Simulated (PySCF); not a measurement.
# C₂H₉GaSi: NMR shifts at several levels of theory, part 2 of 2

PySCF 2.14.0. Atoms count from 0. Earlier steps stand in the parts before.

### Step 9. Nuclear shieldings: wB97X-D/pcSseg-1

The job: settings as JSON, then the geometry in Å.

```
{"job": {"kind": "nmr", "xc": "wB97X-D", "basis": "pcSseg-1", "pop": false}, "charge": 0, "multiplicity": 1}
C      2.302451    -0.350600    -0.042096
Ga     0.837613     0.946806     0.157912
C     -0.917201     0.601891    -0.679226
Si    -1.980499    -0.573173     0.323283
H      2.117490    -1.077431    -0.846544
H      2.417913    -0.911969     0.900961
H      3.262785     0.154603    -0.229401
H      1.023401     2.251507     1.023165
H     -1.469060     1.546148    -0.816719
H     -0.758418     0.143798    -1.670889
H     -2.217490    -0.035029     1.701397
H     -3.317111    -0.816660    -0.306608
H     -1.296035    -1.896875     0.474393
```

Method: GIAO wB97X-D/pcSseg-1 NMR shielding, non-relativistic, gas phase.

Output:

```text
coarse grid: 46440 points
cycle   1  E = -2295.7066646919  dE = -6.445e-01  |g| = 9.174e-01  |ddm| = 3.096e+00
cycle   2  E = -2295.7073414723  dE = -6.768e-04  |g| = 9.156e-01  |ddm| = 8.065e-01
cycle   3  E = -2295.7845030826  dE = -7.716e-02  |g| = 6.306e-02  |ddm| = 4.349e-01
cycle   4  E = -2295.7849015382  dE = -3.985e-04  |g| = 1.983e-02  |ddm| = 5.542e-02
cycle   5  E = -2295.7850009560  dE = -9.942e-05  |g| = 3.713e-03  |ddm| = 1.992e-02
cycle   6  E = -2295.7850077311  dE = -6.775e-06  |g| = 1.050e-03  |ddm| = 1.051e-02
final grid: 95984 points
cycle   7  E = -2295.7849165197  dE = -1.481e-06  |g| = 9.473e-04  |ddm| = 2.701e-03
cycle   8  E = -2295.7849166120  dE = -9.226e-08  |g| = 6.755e-04  |ddm| = 1.279e-03
cycle   9  E = -2295.7849166818  dE = -6.983e-08  |g| = 1.514e-04  |ddm| = 4.884e-04
cycle  10  E = -2295.7849166856  dE = -3.815e-09  |g| = 3.932e-05  |ddm| = 1.122e-04
cycle  11  E = -2295.7849166863  dE = -6.862e-10  |g| = 1.564e-05  |ddm| = 7.650e-05
converged SCF energy = -2295.7849166863

GIAO shielding tensors (ppm)
atom      isotropic    diamagn.    paramagn.     s11        s22        s33       span
  0 C      184.174     253.640     -69.466    165.897    189.298    197.327     31.430
  1 Ga    1018.010    2638.721   -1620.711    756.216   1000.201   1297.613    541.397
  2 C      185.700     258.731     -73.030    165.614    185.376    206.111     40.497
  3 Si     429.222     878.793    -449.571    401.358    411.728    474.580     73.222
  4 H       30.952      31.699      -0.747     26.206     29.397     37.253     11.047
  5 H       31.313      30.352       0.961     27.189     28.154     38.597     11.407
  6 H       31.017      28.530       2.487     26.560     27.755     38.736     12.176
  7 H       25.174      28.730      -3.556     20.028     20.832     34.663     14.635
  8 H       31.014      30.794       0.220     26.113     28.275     38.655     12.543
  9 H       31.269      32.398      -1.130     26.767     28.811     38.229     11.462
 10 H       27.446      28.831      -1.384     23.910     25.807     32.622      8.712
 11 H       27.204      27.871      -0.667     23.816     24.682     33.114      9.298
 12 H       27.435      29.462      -2.027     23.613     26.581     32.111      8.498
```

Wall time 19 s (1 thread of Arm Neoverse V1, shared host); peak memory 0.85 GiB.

This run: δ C0 0.4, C2 -1.2, Ga1 696, Si3 -76.3, H7 6.21, H10 4.02 ppm (means over like atoms).

### Step 10. Nuclear shieldings: LC-wPBE/pcSseg-1

The job, as its differences from that of step 9:

```diff
@@ -1,2 +1,2 @@
-{"job": {"kind": "nmr", "xc": "wB97X-D", "basis": "pcSseg-1", "pop": false}, "charge": 0, "multiplicity": 1}
+{"job": {"kind": "nmr", "xc": "LC-wPBE", "basis": "pcSseg-1", "pop": false}, "charge": 0, "multiplicity": 1}
 C      2.302451    -0.350600    -0.042096
```

Method: GIAO LC-wPBE/pcSseg-1 NMR shielding, non-relativistic, gas phase.

Output:

```text
coarse grid: 46440 points
cycle   1  E = -2295.2831076928  dE = -6.338e-01  |g| = 9.950e-01  |ddm| = 3.080e+00
cycle   2  E = -2295.2926299326  dE = -9.522e-03  |g| = 9.674e-01  |ddm| = 7.990e-01
cycle   3  E = -2295.3658469460  dE = -7.322e-02  |g| = 6.778e-02  |ddm| = 4.187e-01
cycle   4  E = -2295.3665269500  dE = -6.800e-04  |g| = 1.797e-02  |ddm| = 7.122e-02
cycle   5  E = -2295.3666200329  dE = -9.308e-05  |g| = 5.019e-03  |ddm| = 2.399e-02
cycle   6  E = -2295.3666310755  dE = -1.104e-05  |g| = 1.005e-03  |ddm| = 1.129e-02
cycle   7  E = -2295.3666314607  dE = -3.852e-07  |g| = 3.060e-04  |ddm| = 1.582e-03
final grid: 95984 points
cycle   8  E = -2295.3666382880  dE = -7.404e-08  |g| = 4.056e-04  |ddm| = 1.011e-03
cycle   9  E = -2295.3666383280  dE = -3.996e-08  |g| = 3.364e-04  |ddm| = 5.650e-04
cycle  10  E = -2295.3666383347  dE = -6.740e-09  |g| = 3.909e-05  |ddm| = 2.183e-04
cycle  11  E = -2295.3666383352  dE = -5.111e-10  |g| = 2.147e-05  |ddm| = 5.394e-05
converged SCF energy = -2295.3666383352

GIAO shielding tensors (ppm)
atom      isotropic    diamagn.    paramagn.     s11        s22        s33       span
  0 C      189.722     253.795     -64.073    172.747    193.842    202.577     29.831
  1 Ga    1027.462    2638.194   -1610.732    780.931   1008.883   1292.573    511.643
  2 C      192.670     259.283     -66.613    174.985    191.566    211.458     36.473
  3 Si     433.831     878.694    -444.863    405.966    416.928    478.599     72.633
  4 H       30.945      31.625      -0.681     25.963     29.313     37.558     11.595
  5 H       31.305      30.304       1.001     26.984     28.011     38.921     11.937
  6 H       31.013      28.484       2.530     26.344     27.621     39.076     12.732
  7 H       25.357      28.614      -3.257     20.188     20.903     34.980     14.792
  8 H       31.080      30.830       0.250     25.933     28.120     39.186     13.253
  9 H       31.329      32.417      -1.088     26.562     28.675     38.751     12.189
 10 H       27.465      28.731      -1.266     23.853     25.798     32.744      8.891
 11 H       27.234      27.805      -0.570     23.779     24.685     33.240      9.461
 12 H       27.448      29.321      -1.873     23.538     26.585     32.221      8.683
```

It took 24 s on 1 thread of Arm Neoverse V1, shared host; peak memory 0.87 GiB.

In short: δ C0 -1.2, C2 -4.1, Ga1 679, Si3 -75.3, H7 5.97, H10 3.94 ppm (means over like atoms).

### Step 11. Shielding tensors: PBE0/6-31G

The job, as its differences from that of step 10:

```diff
@@ -1,2 +1,2 @@
-{"job": {"kind": "nmr", "xc": "LC-wPBE", "basis": "pcSseg-1", "pop": false}, "charge": 0, "multiplicity": 1}
+{"job": {"kind": "nmr", "xc": "PBE0", "basis": "6-31G", "pop": true}, "charge": 0, "multiplicity": 1}
 C      2.302451    -0.350600    -0.042096
```

With the program's defaults for keys left out, this is: GIAO PBE0/6-31G NMR shielding, non-relativistic, gas phase.

Output:

```text
coarse grid: 46440 points
cycle   1  E = -2295.0200760454  dE = -5.672e-01  |g| = 4.605e-01  |ddm| = 3.046e+00
cycle   2  E = -2294.9939238540  dE =  2.615e-02  |g| = 5.436e-01  |ddm| = 9.183e-01
cycle   3  E = -2295.0764692267  dE = -8.255e-02  |g| = 3.162e-02  |ddm| = 5.482e-01
cycle   4  E = -2295.0767113896  dE = -2.422e-04  |g| = 1.601e-02  |ddm| = 5.629e-02
cycle   5  E = -2295.0767794061  dE = -6.802e-05  |g| = 3.527e-03  |ddm| = 1.823e-02
cycle   6  E = -2295.0767831571  dE = -3.751e-06  |g| = 5.391e-04  |ddm| = 4.267e-03
final grid: 95984 points
cycle   7  E = -2295.0767863147  dE = -2.414e-08  |g| = 5.882e-04  |ddm| = 1.321e-03
cycle   8  E = -2295.0767862930  dE =  2.177e-08  |g| = 6.835e-04  |ddm| = 1.037e-03
cycle   9  E = -2295.0767863727  dE = -7.973e-08  |g| = 5.459e-05  |ddm| = 5.606e-04
cycle  10  E = -2295.0767863736  dE = -8.667e-10  |g| = 8.710e-06  |ddm| = 6.667e-05
converged SCF energy = -2295.0767863736

GIAO shielding tensors (ppm)
atom      isotropic    diamagn.    paramagn.     s11        s22        s33       span
  0 C      195.453     248.452     -52.999    175.830    202.561    207.968     32.138
  1 Ga    1468.031    2630.801   -1162.770   1268.179   1476.714   1659.199    391.020
  2 C      200.647     249.494     -48.847    183.223    200.992    217.728     34.505
  3 Si     501.448     880.724    -379.276    478.478    486.226    539.640     61.162
  4 H       31.995      29.908       2.088     26.837     30.737     38.411     11.574
  5 H       32.521      29.502       3.018     27.800     29.628     40.134     12.334
  6 H       32.173      29.195       2.978     27.450     28.673     40.396     12.946
  7 H       25.331      29.312      -3.981     19.337     21.676     34.980     15.644
  8 H       32.352      30.239       2.113     26.361     29.346     41.350     14.989
  9 H       32.649      30.479       2.170     27.340     29.933     40.674     13.334
 10 H       29.025      29.340      -0.315     25.154     27.207     34.713      9.559
 11 H       28.767      28.978      -0.211     25.244     26.065     34.993      9.749
 12 H       29.034      29.657      -0.624     24.797     28.065     34.239      9.441
```

It took 7.9 s on 1 thread of Arm Neoverse V1, shared host; peak memory 0.48 GiB.

Key values: δ C0 4.1, C2 -1.1, Ga1 574, Si3 -56.7, H7 7.28, H10 3.67 ppm (means over like atoms).

### Step 12. Run by run: NMR shifts

Shifts (ppm) of some atoms, chosen among heavy atoms and hydrogens apart, means over like atoms, with basis size and wall time:

```tsv
run	C0	C2	H7	H10	H8	Ga1	Si3	functions	time
PBE0/pcSseg-1	0.4	-0.6	6.23	4.06	0.30	670	-77.8	144	14 s
mPW1PW91/pcSseg-1	0.6	-0.6	6.20	4.02	0.29	669	-76.1	144	14 s
WP04/pcSseg-1	1.1	0.0	5.38	3.42	0.14	588	-67.7	144	14 s
B97-2/pcSseg-1	0.6	-0.6	6.14	3.97	0.27	656	-74.8	144	14 s
BHandHLYP/pcSseg-1	-1.0	-1.8	5.91	3.88	0.11	637	-73.9	144	14 s
CAM-B3LYP/pcSseg-1	0.4	0.2	6.25	3.96	0.25	707	-79.4	144	19 s
wB97X-D/pcSseg-1	0.4	-1.2	6.21	4.02	0.24	696	-76.3	144	19 s
LC-wPBE/pcSseg-1	-1.2	-4.1	5.97	3.94	0.12	679	-75.3	144	24 s
PBE0/6-31G	4.1	-1.1	7.28	3.67	0.11	574	-56.7	76	7.9 s
```

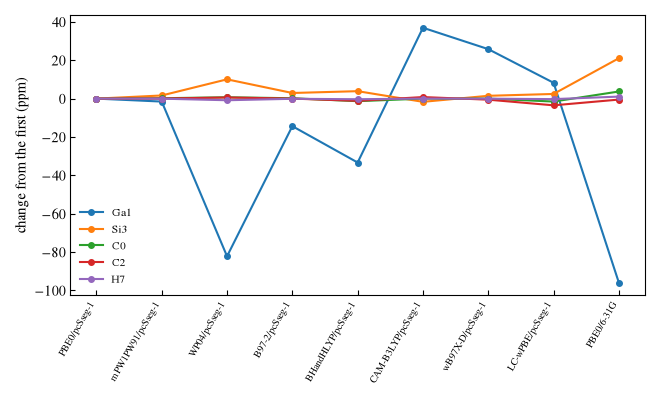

How five of the tabulated atoms move from run to run.

### Step 13. What came out

This closing draws on all 2 parts.

| quantity | value |
| --- | --- |
| point group | C1 |
| rotational constants (main isotopes) | 7.21, 1.64, 1.48 GHz |
| 13C shifts against TMS (PBE0/pcSseg-1) | 0.4, -0.6 ppm |
| 1H shifts against TMS (PBE0/pcSseg-1, means over atoms taken as alike) | 6.23, 4.06, 0.30, 0.28 ppm |
| 71Ga shifts against GaH4- (PBE0/pcSseg-1) | 670 ppm |
| 29Si shifts against TMS (PBE0/pcSseg-1) | -77.8 ppm |
| range of the shift of Ga1 | 574 to 707 ppm |

In words: Single values in the summary come from the first sound run of each kind (PBE0/pcSseg-1), which need not be the best level. The start of the PBE0/def2-SVP relaxation was shaken at random by about 0.01 Å, so part of the energy gained, and of the first lengths quoted, undoes that. The optimisation took 14 steps and gained 0.248 eV; among the close pairs (by a distance rule), C0–Ga1 changed most, from 2.065 to 1.967 Å. At PBE0/pcSseg-1: The widest tensor belongs to Ga1: span 497 ppm, with a paramagnetic part of -1599 ppm. Across the 9 runs the shift of Ga1 moves most, between 574 (PBE0/6-31G) and 707 ppm (CAM-B3LYP/pcSseg-1). Spin-orbit coupling is left out, which matters for shieldings and couplings at and beside the heavy atoms.
